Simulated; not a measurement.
For Te³⁺ in [Kr] 4d10 5s2 5p1, the spin moment of the 5p shell is fixed at a series of values. Level of theory: scalar-relativistic Kohn-Sham, PBEsol, spin-polarised, spherical densities, finite nucleus. Computed with the in-house radial solver. Wanted, and plotted below: the energy and the exchange splitting.

The energy falls with the moment, to −0.283 eV at M = 1 μB, the largest moment run; with one electron or hole in the shell the exact energy would hardly depend on M, so most of the fall is the functional's fractional-spin error. A fit E = −I M²/4 gives an exchange integral I of about 1.1 eV, and the exchange splitting grows nearly in proportion to M, to 1.14 eV (1.1 eV per μB).

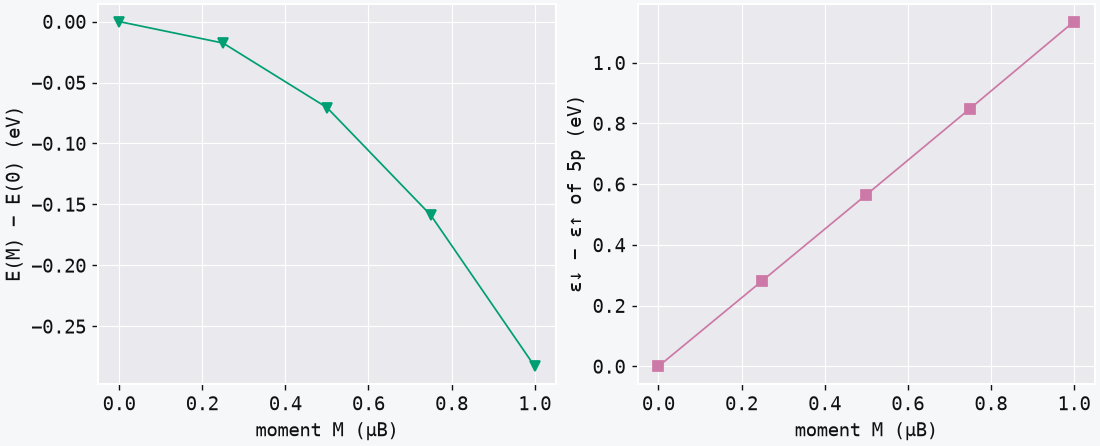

Time and hardware: 5 timed runs behind this needed 0.26 to 0.27 s of wall time each (median 0.27 s), on one thread (processor not recorded).
